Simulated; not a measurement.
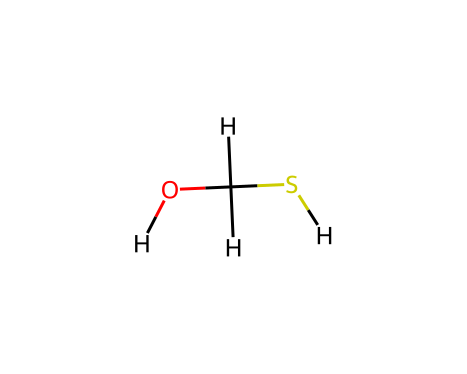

Computed geometry: PBE0-D4/def2-TZVP optimisation. No frequency run is at hand to confirm it as a minimum. Level of theory: RKS B3LYP-D4/def2-TZVPP.

Computed properties:

The species is CH₄OS (`OCS`).
- dispersion correction: −15.5 kJ/mol

Cost: the B3LYP-D4/def2-TZVPP run behind this (7 atoms in its input) took 1.9 s (wall time) on 2 threads of Arm Neoverse V1. The host was shared, so the time is rough. The program was a development build.
